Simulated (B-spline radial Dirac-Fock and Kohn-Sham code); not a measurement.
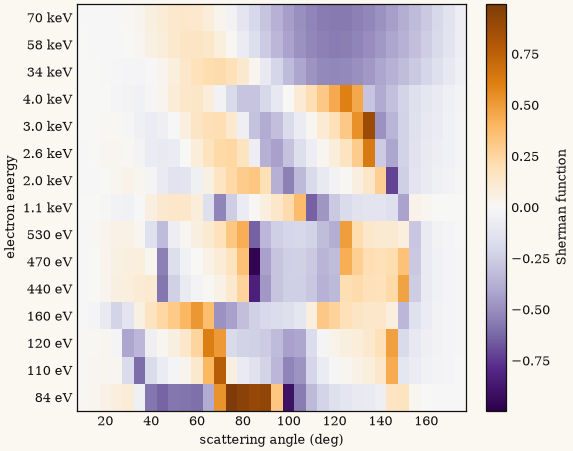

A map of the Sherman function for elastic electron scattering over angle and energy (one row an energy, not to scale). Species: the mendelevium atom. Level of theory: Dirac partial waves in the static Dirac–Fock field with Furness–McCarthy exchange, no polarisation or absorption; calculated with a B-spline radial atomic code.

Question: Where on the map is the spin polarisation largest?

Answer: The largest polarisation on this grid is S = 1.0 at 84.2 eV and 75°. At the highest energy, 70.2 keV, the extreme is −0.57 near 120°. The model is rough under about 200 eV.
